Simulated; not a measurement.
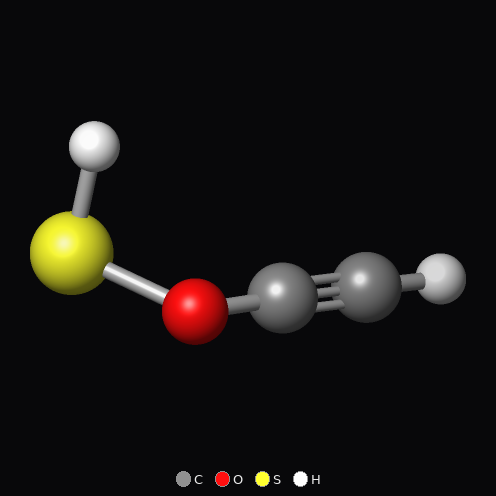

Rendered structure (ball-and-stick style).

Count the atoms of each element.

Answer. C₂H₂OS, 6 atoms: 2 carbon, 2 hydrogen, 1 oxygen and 1 sulfur.

What is its SMILES?

Answer. C#COS

More results for the same structure follow; atom numbers are the same in all pictures, views and colours differ. The computed structure is the end point of a PBE0-D4/def2-TZVP optimisation. No frequency run is at hand to confirm it as a minimum.

## Geometry

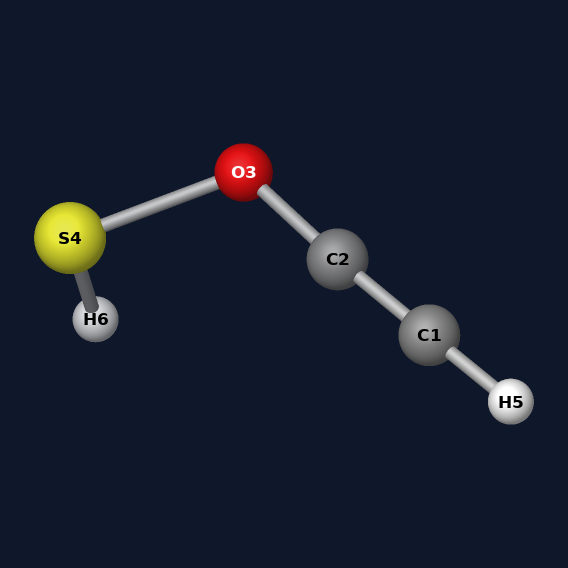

No frequency run is at hand to confirm it as a minimum.

What are the angles C2–C1–H5, C1–C2–O3, C2–O3–S4, O3–S4–H6?

```csv
angle,degrees
C2–C1–H5,179.4
C1–C2–O3,177.0
C2–O3–S4,116.1
O3–S4–H6,96.2
```

## Electronic properties

No frequency run is at hand to confirm it as a minimum. Level of theory: RKS PBE0-D4/def2-TZVPP.

What does the calculation give?

- HOMO energy (Kohn–Sham orbital): −7.47 eV
- LUMO energy (Kohn–Sham orbital): −1.77 eV
- HOMO–LUMO gap: 5.70 eV

## Charges

The questions are on Mulliken charges. No frequency run is at hand to confirm it as a minimum. Properties computed with RKS PBE0-D4/def2-TZVP.

Give the Mulliken charges atom by atom.

```
atom  value (e)
  C1      −0.36
  C2       0.23
  O3      −0.23
  S4      −0.01
  H5       0.18
  H6       0.17
```

## Dipole moment

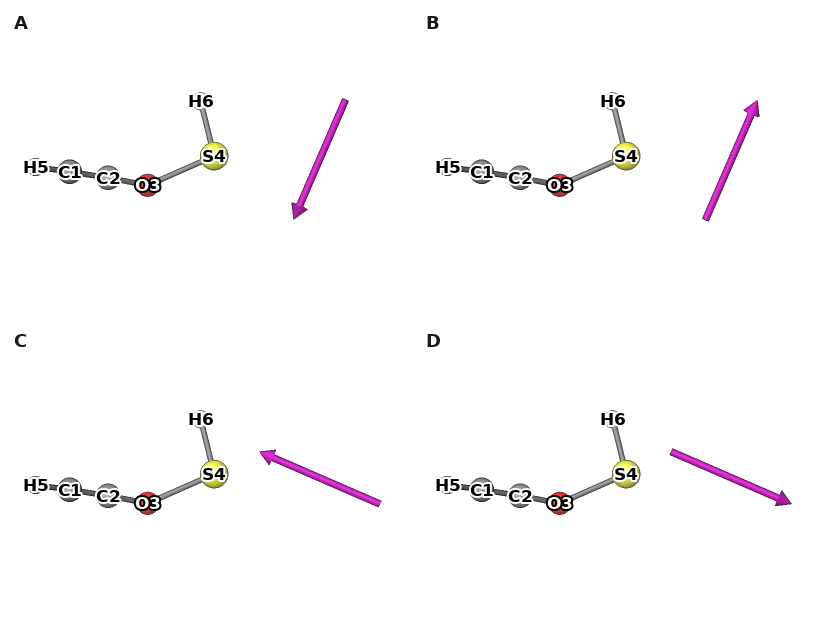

The same molecule four times, each with an arrow. No frequency run is at hand to confirm it as a minimum. Method: RKS PBE0-D4/def2-TZVP.

Which arrow points along the dipole moment, from the negative to the positive end?

Answer. B. The dipole moment is 1.44 D; it points from the side of C1, H5 to the side of H6 (the outermost atoms at the two ends).

Mulliken values depend strongly on the basis set and can even reverse the polarity of a bond.

Wall time of the runs with 6 atoms in the input: PBE0-D4/def2-TZVPP, 1.9 s; PBE0-D4/def2-TZVP relaxation, 21 s. They ran on 2 threads of Arm Neoverse V2. Launch command: `dft run in.yaml --threads 2 --pin off --events-out ev --progress --plain --max-ram 4352MiB`. Each time covers all that its run computed. The hosts were shared with other jobs. The program was a development build.
